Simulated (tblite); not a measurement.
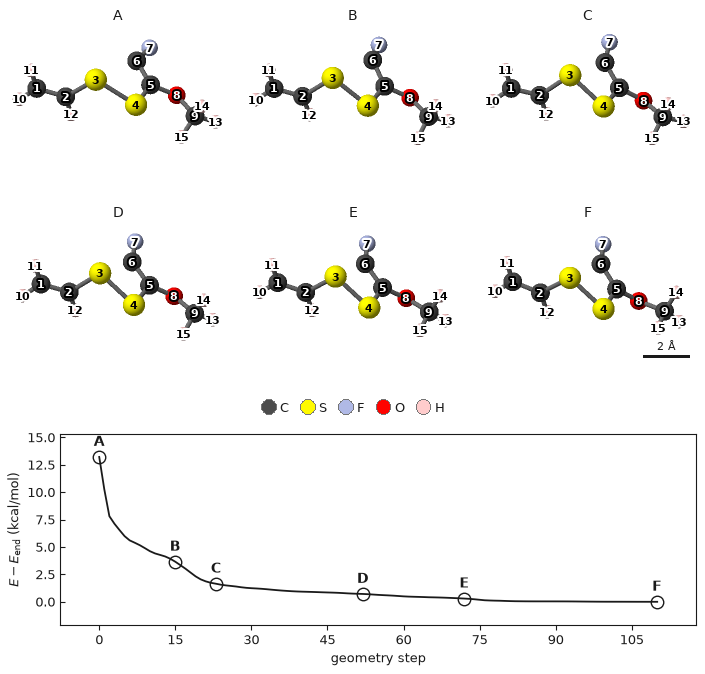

Frames of a relaxation of C5H6FOS2 (multiplicity 2), marked on the history of the run. Style: ball-and-stick. Shown at a tilt.

Level of theory: GFN2-xTB geometry optimisation, gas phase in tblite 0.8.0. 

> What happens along the run?

The energy falls by 13.2 kcal/mol in 110 geometry steps. The largest move after the best rigid fit is that of F7, 0.92 Å. Largest moves by element: F 0.92 Å, H 0.77 Å, C 0.62 Å, O 0.53 Å, S 0.39 Å. Near-neighbour distances that change, for instance: S3–C6 3.154 → 2.424 Å, S3–S4 2.162 → 2.045 Å, C9–H13 1.136 → 1.088 Å, C5–O8 1.371 → 1.348 Å. Bond angles that change, for instance: S3–S4–C5 103.1° → 90.5°, S4–C5–C6 121.8° → 109.8°, C5–C6–F7 116.7° → 127.1°. Among other motions, groups turn about C5–O8 by about 30°. The run took 0.93 s on 1 thread of Arm Neoverse V1 (shared host). From step 0 to 15: F7 moves most (0.28 Å), energy −9.56 kcal/mol. From step 15 to 23: F7 moves most (0.33 Å), energy −2.01 kcal/mol. From step 23 to 52: H14 moves most (0.26 Å), energy −0.94 kcal/mol. From step 52 to 72: H14 moves most (0.28 Å), energy −0.42 kcal/mol. From step 72 to 110: H14 moves most (0.29 Å), energy −0.30 kcal/mol.

```
step  E − E(0), kcal/mol
   0                0.00
   1               -2.96
   2               -5.41
   3               -6.10
   4               -6.67
   5               -7.23
   6               -7.61
   7               -7.83
   8               -8.06
   9               -8.32
  10               -8.60
  15               -9.56
  21              -11.36
  26              -11.77
  31              -12.00
  36              -12.19
  42              -12.32
  47              -12.40
  52              -12.51
  57              -12.64
  63              -12.77
  68              -12.84
  73              -12.95
  78              -13.11
  84              -13.18
  89              -13.18
  94              -13.19
  99              -13.21
 105              -13.22
 110              -13.22
```
